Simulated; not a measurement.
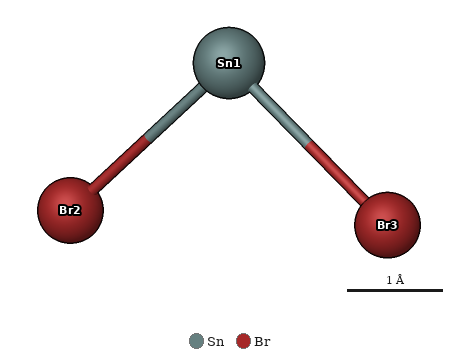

Fig. 1: The structure as given in the input (ball-and-stick view, seen at a tilt; atoms are numbered from 1 in the order of the input). Sticks mark near contacts. Bond lengths as drawn: Br–Sn 2.52 Å.

## What a change does: geometry relaxation on SnBr2

System: SnBr2, multiplicity 5.
Method of the first run: UKS r2SCAN-D4/def2-TZVP.

The geometry: r2SCAN-D4/def2-TZVP start. Text and figures count atoms from 1; the logs count them from 0 in places.

## Input file, the first run
```yaml
crystal:
  periodic: [false, false, false]
  atoms:
    - {symbol: Sn, position_ang: [-0.492666, 0.444567, 0.864141]}
    - {symbol: Br, position_ang: [0.278448, -1.923464, 0.461428]}
    - {symbol: Br, position_ang: [0.214219, 1.478887, -1.325570]}
basis:
  gaussian: {orbitals: def2-TZVP}
magnetization: {spin_polarized: true, initial_magnetization: 4}
hamiltonian: {xc: r2scan, dispersion: d4}
scf: {lower_state_search: "off"}
output: {orbitals: {seedname: orbitals}}
relax: {f_tol: 0.02, max_steps: 100}
```

Command:
```bash
dft run in.yaml --threads 4 --pin off --events-out ev --progress --plain --max-ram 3916MiB
```

Hardware: 4 threads of Arm Neoverse V2, 23 GiB of memory available, shared host.

## Output, shortened to warnings, some set-up lines, iterations and results (the first run)
```
[...]
mean field evaluation 1: about -145920.1901 eV, gradient 1.1e1 eV
mean field evaluation 2: about -145919.7515 eV, gradient 1.5e1 eV
mean field evaluation 4: about -145920.9463 eV, gradient 9.3e-1 eV
mean field evaluation 8: about -145920.9519 eV, gradient 3.6e-2 eV
mean field evaluation 16: about -145920.9015 eV, gradient 2.0e-4 eV
[... 7 lines ...]
relax step   6: F+E_penalty+E_count = -145922.46687855 eV  Δ(F+E_penalty+E_count) = -1.964e-1 eV  max|allowed force component| = 4.942e-1 eV/Å  Δτ_max = 0.1948 Å  (28 SCF …
relax step   7: F+E_penalty+E_count = -145922.61622587 eV  Δ(F+E_penalty+E_count) = -1.493e-1 eV  max|allowed force component| = 3.197e-1 eV/Å  Δτ_max = 0.2000 Å  (27 SCF …
relax step   8: F+E_penalty+E_count = -145922.69720390 eV  Δ(F+E_penalty+E_count) = -8.098e-2 eV  max|allowed force component| = 1.179e-1 eV/Å  Δτ_max = 0.2000 Å  (28 SCF …
mean field evaluation 96: about -145922.6910 eV, gradient 1.1e-6 eV
relax step   9: F+E_penalty+E_count = -145922.71012093 eV  Δ(F+E_penalty+E_count) = -1.292e-2 eV  max|allowed force component| = 1.673e-2 eV/Å  Δτ_max = 0.1209 Å  (25 SCF …
Total energy: -145922.71013685 eV, -5362.5606875640 hartree
Atom 0 at     0.003553    -0.003208    -0.006232 Å, force    -0.004534     0.004092     0.007954 eV/Å
Atom 1 at     0.043397    -2.391296     1.259922 Å, force     0.002544    -0.016725     0.003733 eV/Å
Atom 2 at    -0.046949     2.394494    -1.253691 Å, force     0.001990     0.012634    -0.011687 eV/Å
Dipole moment:    -0.000249     0.000225     0.000437 e Å
Checks for a lower state left out: stability, starts, cluster_reference, orbital_swaps, neighbouring_geometries, increment
```

For the second run the input was changed thus:
```diff
-magnetization: {spin_polarized: true, initial_magnetization: 4}
+magnetization: {spin_polarized: true, initial_magnetization: 2}
```

How does the second run compare with the first run?

With the same method and basis, the second run lies 87.2 kcal/mol lower. The HOMO goes from −4.33 to −4.48 eV. The LUMO goes from −8.01 to −6.10 eV. Where the LUMO lies below the HOMO, the two belong to different spins, or the levels aren't filled from the bottom. The dipole moment goes from 0.00 to 1.38 D. On the same kind of shared host the second run took about 0.43 times as long.

## Output, shortened to warnings, some set-up lines, iterations and results (the second run)
```
[...]
mean field evaluation 1: about -145925.9012 eV, gradient 9.3e0 eV
mean field evaluation 2: about -145925.3972 eV, gradient 1.3e1 eV
mean field evaluation 4: about -145926.3786 eV, gradient 1.2e0 eV
mean field evaluation 8: about -145926.3375 eV, gradient 3.9e-2 eV
mean field evaluation 16: about -145926.3375 eV, gradient 7.4e-4 eV
relax step   1: F+E_penalty+E_count = -145926.36005870 eV  Δ(F+E_penalty+E_count) = +0.000e0 eV  max|allowed force component| = 4.402e-1 eV/Å  Δτ_max = 0.0000 Å  (19 SCF …
relax step   2: F+E_penalty+E_count = -145926.47506417 eV  Δ(F+E_penalty+E_count) = -1.150e-1 eV  max|allowed force component| = 2.506e-1 eV/Å  Δτ_max = 0.1950 Å  (26 SCF …
mean field evaluation 32: about -145926.4902 eV, gradient 4.0e0 eV
relax step   3: F+E_penalty+E_count = -145926.49055901 eV  Δ(F+E_penalty+E_count) = -1.549e-2 eV  max|allowed force component| = 4.385e-2 eV/Å  Δτ_max = 0.0792 Å  (21 SCF …
relax step   4: F+E_penalty+E_count = -145926.49120427 eV  Δ(F+E_penalty+E_count) = -6.453e-4 eV  max|allowed force component| = 9.601e-3 eV/Å  Δτ_max = 0.0165 Å  (22 SCF …
Total energy: -145926.49121950 eV, -5362.6996397884 hartree
Atom 0 at    -0.380215     0.343094     0.666900 Å, force    -0.001773     0.001600     0.003110 eV/Å
Atom 1 at     0.226290    -2.088206     0.673223 Å, force     0.001053    -0.009601     0.003067 eV/Å
Atom 2 at     0.153925     1.745103    -1.340124 Å, force     0.000721     0.008000    -0.006177 eV/Å
Dipole moment:    -0.129580     0.116930     0.227286 e Å
Checks for a lower state left out: stability, starts, cluster_reference, orbital_swaps, neighbouring_geometries, increment
```

## The two runs side by side

| quantity | the first run | the second run |
| --- | --- | --- |
| outcome | converged | converged |
| total energy (hartree) | −5362.560688 | −5362.699640 |
| HOMO (eV) | −4.33 | −4.48 |
| LUMO (eV) | −8.01 | −6.10 |
| dipole moment (D) | 0.00 | 1.38 |
| ⟨S²⟩ | 6.008 | 2.007 |
| largest force (eV/Å) | 0.017 | 0.010 |
| basis functions | 146 | 146 |
| wall time (shared host) | 34 s | 15 s |
